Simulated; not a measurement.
Run report: LaC2, single-point calculation

LaC2 (I4/mmm, 3 atoms in the cell), computed with DFT PBE, scalar-relativistic, plane waves, PAW, no spin polarisation.

Figures and captions count atoms from 1; the log counts them from 0 in places.

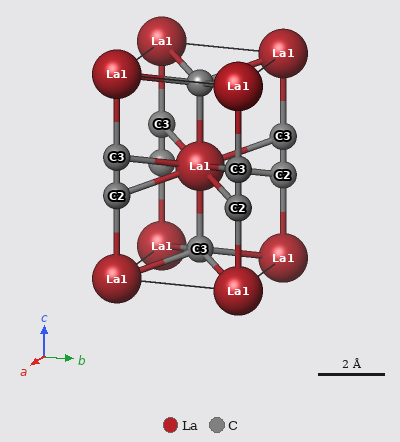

Figure 1. The input geometry (ball-and-stick view of the cell 2 times as large as that of the calculation, set on its symmetry axes, seen slightly off an axis; atoms are numbered from 1 in the order of the input). Near neighbours in the crystal (not all of them lie inside the picture): La has 10 C at 2.64 to 2.86 Å; C has 1 C at 1.22 Å and 5 La at 2.64 to 2.86 Å.

Key numbers:

- outcome: converged
- space group (tolerance 0.01 Å): I4/mmm (139)
- electrons treated: 19
- free energy: −6752.2711 eV
- Fermi energy: 10.575 eV
- gap on the k-point mesh: none (metallic)
- pressure: 7.62 GPa
- largest force (length of the vector): 5.493 eV/Å
- hardware: 4 threads of AMD EPYC (Zen 3), 189 GiB of memory available, shared host
- wall time: 3.4 s (CPU time 11 s)
- peak memory: 0.45 GiB

Input file:
```yaml
crystal:
  lattice:
    - [-1.9791042372, 1.9791042372, 3.245934456]
    - [1.9791042372, -1.9791042372, 3.245934456]
    - [1.9791042372, 1.9791042372, -3.245934456]
  atoms:
    - { symbol: La, position: [0.0, 0.0, 0.0] }
    - { symbol: C, position: [0.406, 0.406, 0.0] }
    - { symbol: C, position: [0.594, 0.594, 0.0] }
basis:
  ecutwfc: 420
  ecutrho_ratio: 4
kpoints:
  mp_grid: { grid: [12, 12, 12] }
hamiltonian:
  xc: pbe
scf:
  occupations: { method: gaussian, width: 0.05 }
output:
  forces: true
  stress: true
  eigenvalues: true
```

Launch command:
```bash
dft run input.yaml --threads 4 --pin off --max-ram 9216MiB --backend cpu --events-out ev --progress --plain --runs-dir out
```

The program's output:
```
Engine: dft, x86_64-unknown-linux-gnu
Pseudopotentials: kind: paw
Pseudopotential: La, paw, valence charge 11, recommended cutoff 420 eV (normal), La.paw
Pseudopotential: C, paw, valence charge 4, recommended cutoff 420 eV (normal), C.paw
Functional definition: PBE
  parameter kappa = 0.804
  parameter beta = 0.06672455060314922
  exchange = pbe_x(kappa = kappa, mu = beta*pi^2/3)
  correlation = pbe_c(beta = beta)
Crystal: 3 atoms, lattice volume = 50.855 Å³
Basis set: ecut = 420 eV, 991 PW (Γ), exchange–correlation on 60×60×60 points (8 copies of the dense FFT grid, shifted against one another)
Bands: 14, of which v1, the nominal top of the filled ones, is band 10 counted from 1 (9 counted from 0)
Symmetry: 16 space group operations
Space group: I4/mmm (ITA 139), of the structure as read, at distance tolerance 3.7e-5 Å
k-points: 163 of 1728
Non-local potential: La, projectors of the file, l = 0: 3, l = 1: 2, l = 2: 2, l = 3: 3
Non-local potential: C, projectors of the file, l = 0: 2, l = 1: 2, l = 2: 1
PAW form: soft (Blöchl's): semilocal exchange-correlation on the pseudo side does not see the compensation charge
PAW one-centre angular grid: La, 590 points (default); XC on 64 Gauss nodes
PAW one-centre angular grid: C, 110 points (default); XC on 64 Gauss nodes
Initial density: superposition of atomic densities (neutral atoms: chi_scale 0, normalization atom), corrected by the library's trained network
Initial wavefunctions: pseudopotential atomic-orbital guess
Functional: x = pbe(κ = 0.804, μ = 0.2195149727645171), c = pbe(β = 0.06672455060314922)
SCF iter   1: F=—  HF=-6752.269700 eV  |F-HF|=—  |Δ(HF+E_count)|=         —  Δρ=3.08e-3  dr2=8.98e-3  ethr=1.77e-3  ⟨swp⟩=4.2  Hψ=10956  notcnv=0
preconditioner: auto → Kerker (q_TF=auto, 2.315 Å⁻¹)  [metal: Δε(μ)=0.021 eV  Ē_g=11.473 eV  σ=0.050 eV  W_gap=0.23  n_scr=14 (ndim 8)  ℏωp=21.5 eV  f_vac=0.000  D(μ)=1.82/eV (n_scr^D=14)]
SCF iter   2: F=—  HF=-6752.270345 eV  |F-HF|=—  |Δ(HF+E_count)|=   6.44e-4  Δρ=1.49e-3  dr2=1.87e-3  ethr=4.73e-5  ⟨swp⟩=2.6  Hψ=5250  notcnv=0  defer=58
SCF iter   3: F=—  HF=-6752.271121 eV  |F-HF|=—  |Δ(HF+E_count)|=   7.76e-4  Δρ=5.31e-4  dr2=1.87e-4  ethr=9.82e-6  ⟨swp⟩=2.0  Hψ=3254  notcnv=0  defer=58
SCF iter   4: F=—  HF=-6752.271142 eV  |F-HF|=—  |Δ(HF+E_count)|=   2.16e-5  Δρ=1.06e-4  dr2=6.70e-6  ethr=9.82e-7  ⟨swp⟩=2.3  Hψ=3561  notcnv=0  defer=58
SCF iter   5: F=—  HF=-6752.271142 eV  |F-HF|=—  |Δ(HF+E_count)|=   3.70e-7  Δρ=3.01e-5  dr2=6.08e-7  ethr=3.53e-8  ⟨swp⟩=2.6  Hψ=3726  notcnv=0  defer=58
SCF iter   6: F=-6752.271142 eV  HF=-6752.271142 eV  |F-HF|=1.03e-8  |Δ(HF+E_count)|=   2.36e-7  Δρ=7.44e-6  dr2=3.69e-8  ethr=5.26e-10  ⟨swp⟩=7.1  Hψ=11614  notcnv=0
SCF 1 converged in 6 iterations: F = -6752.271142 eV  dr2 = 3.69e-8
  greatest PAW one-centre occupation: 0.972 electrons in one spin orbital (limit 2), on the La atom at site 0 (counted from 0), in its partial waves of l = 0
SCF converged after 6 iterations
Free energy (F): -6752.271142 eV
Harris-Foulkes:  -6752.271142 eV  (|F-HF|=1.03e-8)
Internal energy: -6752.268847 eV  (E = F + TS)
E sigma→0 (E₀):  -6752.269995 eV
Entropy (-TS):   -0.002295 eV (-0.765 meV/atom)
Fermi energy:    10.574830 eV
--- Per-component energies (eV) ---
  E_band       = -29.150707
  E_kinetic    = 369.392974
  E_local      = -528.498021  (includes V_loc(G=0)·N_el)
  E_nonlocal   = 153.050638
  E_hartree    = 160.104592
  E_xc         = -235.179522
  E_vxc        = -266.054497  (∫ρ·V_xc dr)
  E_paw        = -5615.154102  (= ΣΔE_a)
  E_vpaw       = -77.249415  (= ΣTr[D̂ρ^β])
  E_aug_tail   = 0.000013  (compensation charges beyond the density's cutoff)
  E_ewald      = -1055.985418
  E_smearing   = -0.002295  (= −TS)
  E_closure    = -0.000000  (closes the sum)
  Σ components = -6752.271142   (vs F -6752.271142, Δ=0.00e0)
--- Forces (eV/Å), atoms counted from 1 ---
  atom   1  La     0.00000000     0.00000000     0.00000000
  atom   2  C      0.00000000     0.00000000    -5.49343821
  atom   3  C      0.00000000     0.00000000     5.49343821
  max |Σ_I F_I| component: 1.11e-16 eV/Å
--- Stress (GPa, compression-positive) ---
       -0.010691       0.000000       0.000000
        0.000000      -0.010691      -0.000000
        0.000000       0.000000      22.874876
  P = ⅓ Tr σ = 7.6178 GPa (76.178 kbar)
--- Band table (eV; the first three rows and the last of 163) ---
  k-point 0: bands = ["-22.0714", "-5.6093", "-5.6093", "-5.4503", "-4.7121", "5.6235", "5.7012", "6.9171", "6.9171", "10.5397", "10.5397", "11.0918", "12.2950", "12.8971"]
  k-point 1: bands = ["-22.0636", "-5.8847", "-5.6392", "-5.4652", "-4.4038", "5.6206", "5.6464", "6.6175", "6.8897", "10.2885", "10.8195", "11.3320", "12.4204", "12.8752"]
  k-point 2: bands = ["-22.0424", "-6.2568", "-5.7200", "-5.5062", "-3.9974", "5.4993", "5.5432", "6.2969", "6.8501", "9.7602", "11.5105", "11.8915", "12.6240", "12.7546"]
  k-point 162: bands = ["-22.0072", "-6.1649", "-5.7762", "-5.7762", "-4.6470", "5.2387", "6.7711", "6.7711", "7.5717", "9.7672", "12.6917", "12.6984", "12.7472", "12.7472"]
```

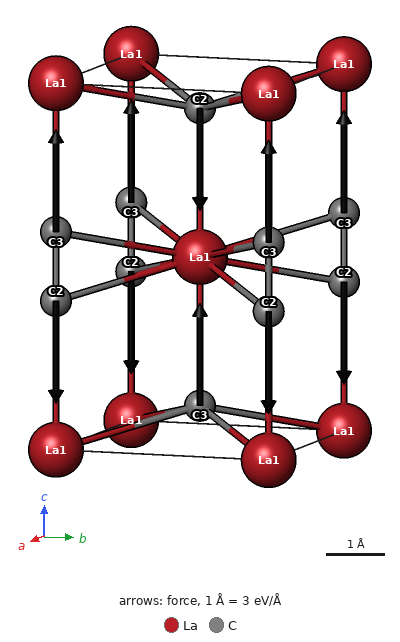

Figure 2. Forces on the atoms as black arrows (ball-and-stick view of the cell 2 times as large as that of the calculation, set on its symmetry axes, seen slightly off an axis; atoms are numbered from 1 in the order of the input). The largest act on C2, C3 (5.49 eV/Å). The geometry is not a stationary point of this energy.

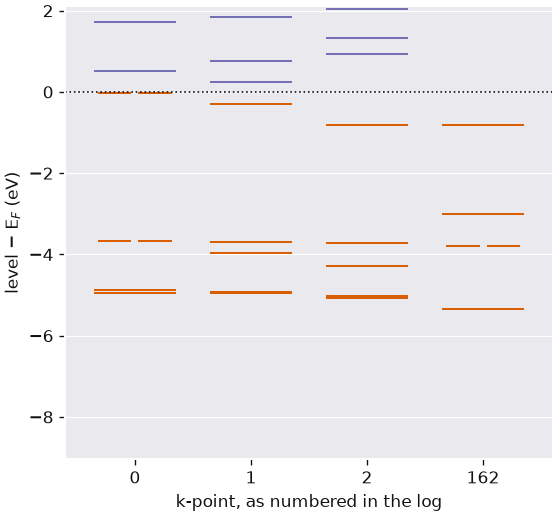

Figure 3. Kohn–Sham levels near the Fermi level (dotted) at the few k-points that the log prints; levels within 0.02 eV of each other stand side by side. The system is metallic on the full mesh.
